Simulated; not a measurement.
**CH6AlN: density, localisation and related maps**

```xyz
9

Al    0.1412   -0.2218    0.4718
H    -0.2793   -0.7230    1.9046
C     1.9855    0.1177   -0.0567
H     2.5873   -0.7865   -0.0141
H     2.0651    0.5080   -1.0663
H     2.4685    0.8326    0.6042
N    -1.1640    0.0349   -0.6893
H    -2.1360   -0.1166   -0.4959
H    -1.0511    0.3546   -1.6327
```

Level of theory: RKS BHLYP-D4/def2-mTZVP.

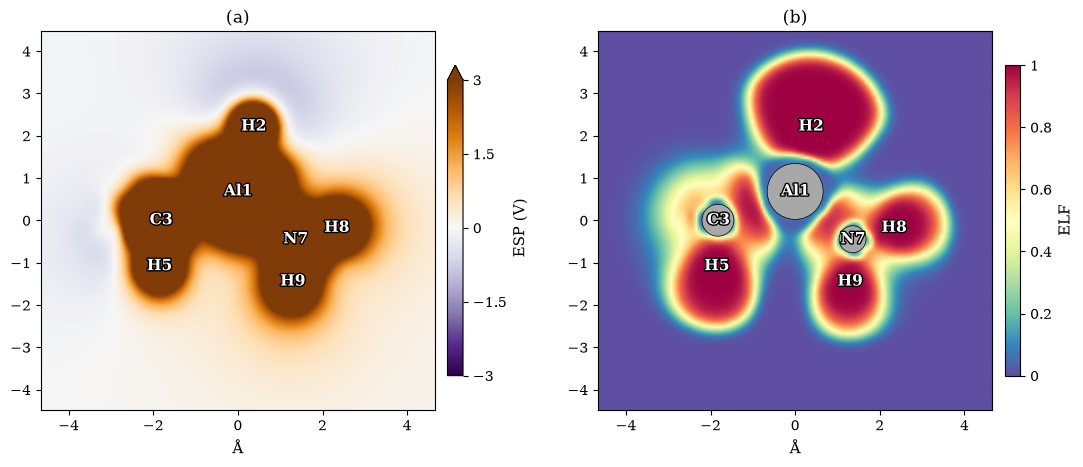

Figure 1. (a) electrostatic potential; (b) electron localisation function on the plane of atoms H2, Al1 and C3. Grey discs cover the atomic cores in the ELF map.

Question: What does the map show?

Answer:
- Atoms in the plane: Al, H, C and N.
- Al–N (1.77 Å): the ELF peaks at about 0.90 in the valence shell of N, 0.7 Å from its nucleus, and is about 0.65 at the midpoint.
- C–Al (1.95 Å): the ELF peaks at about 0.95 between the atoms (a shared but strongly polarised pair).
- N–H (1.00 Å): the ELF climbs to about 1 towards the hydrogen, as it does in any bond to H; a covalent bond by its length.
- C–H (1.09 Å): the ELF climbs to about 1 towards the hydrogen (an ordinary covalent bond to hydrogen).
- Al–H (1.58 Å): the ELF climbs to about 1 towards the hydrogen.
- In this plane, outside the dense part of the molecule, the potential is most negative (−0.8 V) near H2.

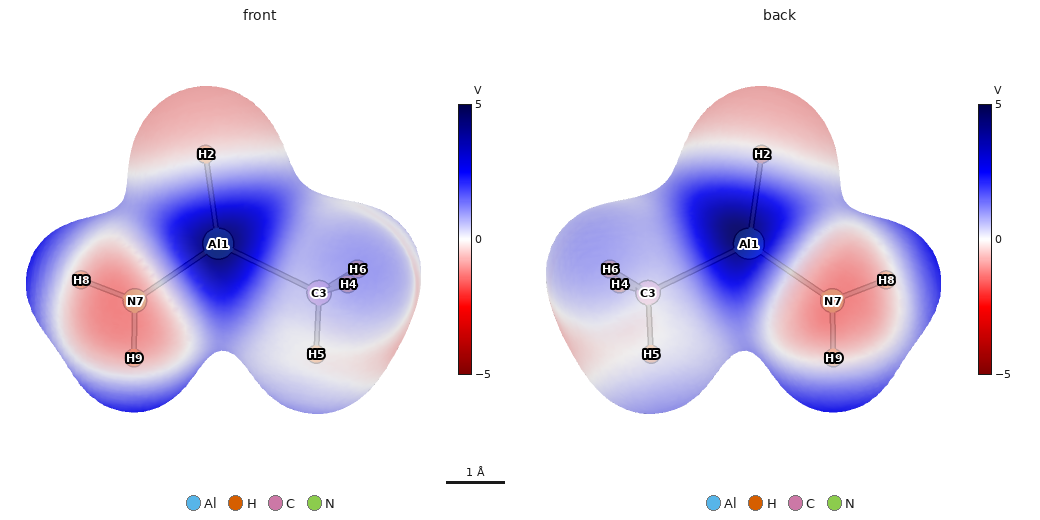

Figure 2. The electrostatic potential painted on the density surface at 0.004 e/bohr³, seen from the front and from behind; red is negative and blue positive.

Question: Where is the surface potential most negative and most positive?

Answer: The most negative region (about −1.2 V, or −28 kcal/mol for a unit charge) lies over N7, the most positive (about +4.5 V, or +104 kcal/mol for a unit charge) over Al1. N7 is a likely acceptor of a hydrogen bond.

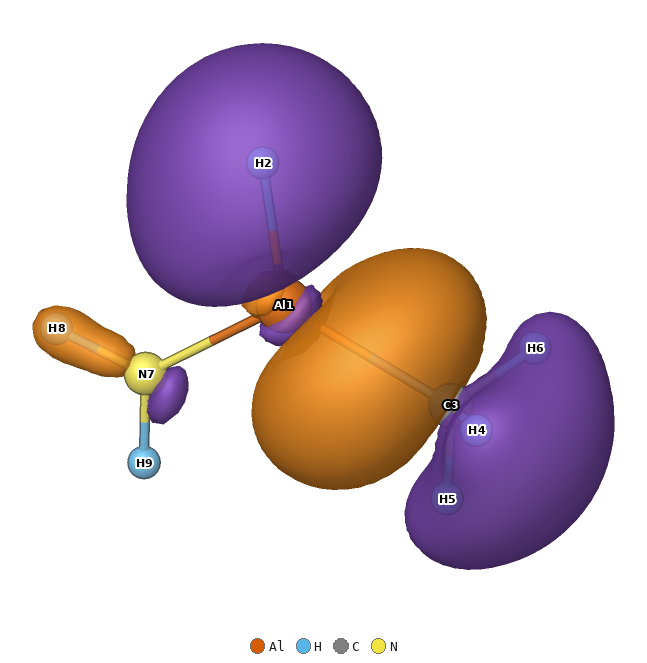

Figure 3. The HOMO−1 at ±0.08 Å⁻³ᐟ² (orange and purple are the two phases), seen at a tilt.

Question: Describe this orbital and give its energy.

Answer: Its weight (Hirshfeld) is mainly on C3 (about 40 %), Al1 (about 25 %) and H2 (about 25 %). Its energy is −9.14 eV.

Time and hardware: a run of the BHLYP-D4/def2-mTZVP relaxation behind this (9 atoms in its input) took 19 s on 2 threads of Arm Neoverse N1, with a peak memory of 0.14 GiB. Command: `dft run input.yaml --threads 2 --pin off --max-ram 3072MiB --backend cpu --events-out ev --progress --plain --runs-dir out`. The host was shared with other jobs. The program was a development build.
